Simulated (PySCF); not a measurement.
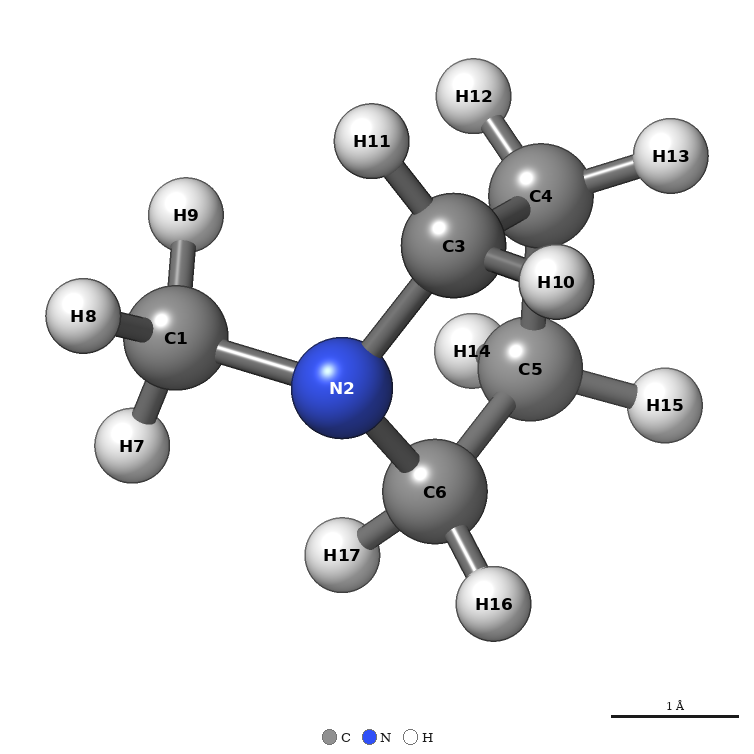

Geometry: a frame of a GFN2-xTB molecular-dynamics simulation, not a minimum.

Give these bond angles: N2–C1–H7, N2–C1–H9, N2–C3–C4, N2–C3–H10, N2–C3–H11, N2–C6–C5, C3–N2–C6, C4–C5–C6, C4–C5–H14, C4–C5–H15, C5–C4–H12, C5–C6–H17.

```
    angle  degrees
 N2–C1–H7    105.8
 N2–C1–H9    111.2
 N2–C3–C4    103.6
N2–C3–H10    112.9
N2–C3–H11    106.5
 N2–C6–C5    106.0
 C3–N2–C6    106.3
 C4–C5–C6    106.9
C4–C5–H14    110.6
C4–C5–H15    109.3
C5–C4–H12    115.1
C5–C6–H17    106.0
```

Run time: the PBE0/pcSseg-1 NMR shielding run behind this (17 atoms in its input) took 53 s on one thread (processor not recorded).
